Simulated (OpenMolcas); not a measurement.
**Single-point calculation, with input and output: AsH3 (charge +1) (part 1 of 2)**

- system: AsH3, charge +1, multiplicity 2
- method: HF/3-21G, UHF, PCM solvent methylenechloride (OpenMolcas 26.06)

The geometry is that of the parent species in another charge or spin state. The geometry comes from this level: PBE0-D4/def2-TZVP.

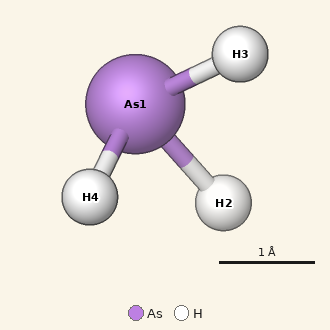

**Figure 1.** The structure as given in the input (ball-and-stick view, seen at a tilt; atoms are numbered from 1 in the order of the input).

Input file:
```
&GATEWAY
  Coord
  4
  bohr
  As    -0.40780290     0.92143046    -0.65384524
  H      0.66121517     1.19109438     2.00197586
  H     -2.01822750    -1.33320178     0.11546227
  H      1.76481523    -0.77951203    -1.46359288
  Basis=3-21G
  Group=NoSym
  RF-Input
  PCM-Model
  Solvent=methylenechloride
  End of RF-Input

&SEWARD
  Low

&SCF
  UHF
  Charge=1
  Spin=2
  PrOrbitals=0
```

Command:
```bash
export MOLCAS_MEM=1860
pymolcas test.input > test.log
```

What the program printed:
```
--- Start Module: gateway ---

                                              &GATEWAY

                       available to each process: 1.9 GB of memory, 1 thread

++    Symmetry information:
      ---------------------

                    Character Table for C1

                             E
                    a        1  x, y, xy, Rz, z, xz, Ry, yz, Rx, I
--

++    Basis set information:
      ----------------------

      Basis set label: AS.3-21G.........

      Electronic valence basis set:
      ------------------
      Associated Effective Charge  33.000000 au
      Associated Actual Charge     33.000000 au
      Nuclear Model: Point charge

      Shell  nPrim  nBasis  Cartesian Spherical Contaminant
         s      12       5        X
         p       9       4        X
         d       3       1        X

      Basis set label: H.3-21G.........

      Electronic valence basis set:
      ------------------
      Associated Effective Charge   1.000000 au
      Associated Actual Charge      1.000000 au
      Nuclear Model: Point charge

      Shell  nPrim  nBasis  Cartesian Spherical Contaminant
         s       3       2        X
--

++    Molecular structure info:
      -------------------------

                    ************************************************
                    **** Cartesian Coordinates / bohr, angstrom ****
                    ************************************************

     Center  Label                x              y              z                     x              y              z
        1      AS1             -0.407803       0.921430      -0.653845             -0.215800       0.487600      -0.346000
        2      H2               0.661215       1.191094       2.001976              0.349900       0.630300       1.059400
        3      H3              -2.018228      -1.333202       0.115462             -1.068000      -0.705500       0.061100
        4      H4               1.764815      -0.779512      -1.463593              0.933900      -0.412500      -0.774500

                    ***************************************
                    *    InterNuclear Distances / bohr    *
                    ***************************************

               1 AS1           2 H2            3 H3            4 H4
    1 AS1      0.000000
    2 H2       2.875570        0.000000
    3 H3       2.875529        4.136474        0.000000
    4 H4       2.875616        4.136592        4.136593        0.000000

                    *******************************************
                    *    InterNuclear Distances / angstrom    *
                    *******************************************

               1 AS1           2 H2            3 H3            4 H4
    1 AS1      0.000000
    2 H2       1.521686        0.000000
    3 H3       1.521665        2.188928        0.000000
    4 H4       1.521710        2.188990        2.188991        0.000000

                    **************************************
                    *    Valence Bond Angles / degree    *
                    **************************************
                          Atom centers                 Phi
                      2 H2       1 AS1      3 H3        91.99
                      2 H2       1 AS1      4 H4        91.99
                      3 H3       1 AS1      4 H4        91.99
--

            Nuclear Potential Energy             35.15317791 au

--- Stop Module: gateway /rc=_RC_ALL_IS_WELL_ ---

--- Start Module: seward ---

                                              &SEWARD

                       available to each process: 1.9 GB of memory, 1 thread

               SEWARD will generate:
                  Multipole Moment integrals up to order  2
                  Kinetic Energy integrals
                  Nuclear Attraction integrals (point charge)
                  One-Electron Hamiltonian integrals
                  Velocity integrals
                  Reaction Field integrals (PCM)
                  Orbital angular momentum around ( -0.3867   0.8738  -0.6200 )
                  Velocity quadrupole around ( -0.3867   0.8738  -0.6200 )
                  Cholesky decomposed two-electron repulsion integrals
                   - CD Threshold:   1.00E-04

                   Integrals are discarded if absolute value <: 1.00E-40
                   Integral cutoff threshold is set to       <: 1.00E-40

            Nuclear Potential Energy             35.15317791 au

      Basis set specifications :
      Symmetry species         a
      Basis functions           29

--- Stop Module: seward /rc=_RC_ALL_IS_WELL_ ---

--- Start Module: scf ---

                                                &SCF

                       available to each process: 1.9 GB of memory, 1 thread

++    Input section:
      --------------

      Header of the integral files:

      Cartesian coordinates in angstrom:
      -----------------------------------------------------
      No.  Label        X            Y            Z
      -----------------------------------------------------
       1   AS1       -0.21580000   0.48760000  -0.34600000
       2   H2         0.34990000   0.63030000   1.05940000
       3   H3        -1.06800000  -0.70550000   0.06110000
       4   H4         0.93390000  -0.41250000  -0.77450000
      -----------------------------------------------------
      Nuclear repulsion energy =   35.15317791
--

++    Orbital specifications:
      -----------------------

      Symmetry species               1
                                     a
      Frozen orbitals                0
      Start temperature = 0.500
      End temperature   = 0.010
      Temperature Factor= 0.460
      Deleted orbitals               0
      Total number of orbitals      29
      Number of basis functions     29
--

      Molecular charge                           1.000

      Polarizable Continuum Model (PCM) activated
      Solvent: methylenechloride
      Version: Dielectric
      Average area for surface element on the cavity boundary: 0.4000 angstrom^2
      Minimum radius for added spheres: 0.2000 angstrom
      Calculation type: equilibrium

++    Optimization specifications:
      ----------------------------

      SCF Algorithm: LK-Cholesky USCF
      LK screening threshold:                     4.50E-02
      Local-Exchange (LK) algorithm.
       - the density matrix is decomposed
      The actual AO density is used
      Number of density matrices in core                 5
      Maximum number of NDDO SCF iterations            400
      Maximum number of HF SCF iterations              400
      Threshold for SCF energy change             1.00E-09
      Threshold for density matrix                1.00E-04
      Threshold for Fock matrix                   1.50E-04
      Threshold for linear dependence             1.00E-09
      Threshold at which DIIS is turned on        1.50E-01
      Maximum depth in the DIIS procedure                5
      Maximum depth in the BFGS Hessian update          30
      Threshold at which QNR/C2DIIS is turned on  7.50E-02
      Threshold for Norm(delta) (QNR/C2DIIS)      1.00E-03
      All orbitals punched on: UHFORB
--

      Input vectors read from INPORB
      Orbital file label: *Guess orbitals

++ Convergence information
                               UHF SCF        iterations: Energy and convergence statistics

Iter     Tot. SCF        One-elec.       Two-elec.     Energy      Max Dij or  Max Fij      DNorm      TNorm      AccCon     Time
         Energy          Energy          Energy        Change      Delta Norm                                                in Sec.

 The total and one-electron energies are shifted by a value of      2000. a.u.

   1  -215.352737631  -930.641428400   783.662930099   0.00E+00    1.76E-01*   4.93E+00*    4.13E+01   3.25E+02   None         0.
   2  -223.645938256  -966.401746063   811.130047139  -8.29E+00*   1.02E-01*   1.46E-01*    9.72E+00   3.31E+02   EDIIS        0.
   3  -224.521990154  -961.565036787   805.417285965  -8.76E-01*   3.79E-02*   2.19E-02*    9.26E+00   3.30E+02   EDIIS        0.
   4  -224.804000502  -963.001924515   806.572163345  -2.82E-01*   3.53E-02*   2.49E-02*    9.28E+00   3.30E+02   EDIIS        0.
   5  -224.870978527  -962.820399229   806.323660033  -6.70E-02*   2.21E-02*   1.13E-02*    9.28E+00   3.30E+02   EDIIS        0.
   6  -224.872050899  -963.039314393   806.541502825  -1.07E-03*   1.39E-02*   5.36E-03*    9.28E+00   3.30E+02   EDIIS        0.

       Fermi aufbau procedure completed!
      nOcc(alpha)=   18
      nOcc(beta) =   17

   7  -224.872281342  -963.007215076   806.509173065  -2.30E-04*   5.73E-03*   8.79E-03*    9.28E+00   3.30E+02   c2DIIS       0.
   8  -224.872520389  -963.014995000   806.516713942  -2.39E-04*   8.03E-03*   1.17E-03*    9.28E+00   3.30E+02   QNRc2DIIS    0.
   9  -224.872541963  -963.009051029   806.510748397  -2.16E-05*   2.05E-02*   8.13E-04*    9.28E+00   3.30E+02   QNRc2DIIS    0.
  10  -224.872567228  -963.010150249   806.511822352  -2.53E-05*   7.29E-03*   5.66E-04*    9.28E+00   3.30E+02   QNRc2DIIS    0.
  11  -224.872570655  -963.008673374   806.510342050  -3.43E-06*   3.08E-04    7.55E-05     9.28E+00   3.30E+02   QNRc2DIIS    0.
  12  -224.872570681  -963.010815404   806.512484054  -2.55E-08*   1.24E-04    2.32E-05     9.28E+00   3.30E+02   QNRc2DIIS    0.
  13  -224.872570683  -963.010543325   806.512211974  -2.19E-09*   1.57E-05    2.99E-06     9.28E+00   3.30E+02   QNRc2DIIS    0.
  14  -224.872570683  -963.010516455   806.512185103  -6.09E-11    5.97E-06    8.79E-07     9.28E+00   3.30E+02   QNRc2DIIS    0.

       Convergence after  14 Iterations
--

 *****************************************************************************************************************************
 *                                             SCF/KS-DFT Program, Final results                                             *
 *                                                       Final Results                                                       *
 *****************************************************************************************************************************

::    Total SCF energy                              -2224.8725706829
      One-electron energy                           -2963.0105164553
      Two-electron energy                             806.5121851034
      Nuclear repulsion energy                        -68.3742393311
      Kinetic energy (interpolated)                  2241.7086625609
      Virial theorem                                    0.9924896164
      Total spin, S(S+1)                                0.7523529637
      Total spin, S                                     0.5011757906
      Max non-diagonal density matrix element           0.0000038998
      Max non-diagonal Fock matrix element              0.0000005732

      No orbitals printed
      No orbitals printed

++    Molecular charges:
      ------------------

      Mulliken charges per centre
      ---------------------------

                            AS1                     H2                      H3                      H4
                     alpha        beta       alpha        beta       alpha        beta       alpha        beta
      Total       16.6397     15.6565      0.4535      0.4478      0.4534      0.4478      0.4534      0.4478
      Total             32.2963                  0.9014                  0.9012                  0.9012

      Charge            0.7037                  0.0986                  0.0988                  0.0988

      Total electronic charge=   35.000000

      Total            charge=    1.000000
--

++    Molecular orbitals:
      -------------------

      Title: Natural orbitals

      Molecular orbitals for symmetry species 1: a

          Orbital            1         2         3         4         5         6         7         8         9        10
          Energy         -429.6477  -56.1479  -49.8908  -49.8910  -49.8909   -7.5314   -5.8339   -5.8224   -2.2069   -2.2142
          Occ. No.          2.0000    2.0000    2.0000    2.0000    2.0000    2.0000    2.0000    2.0000    2.0000    2.0000
```

Cost: the OpenMolcas run behind this (4 atoms in its input) needed 2.4 s of wall time on one thread of Arm Neoverse V2. The host was shared with other jobs.
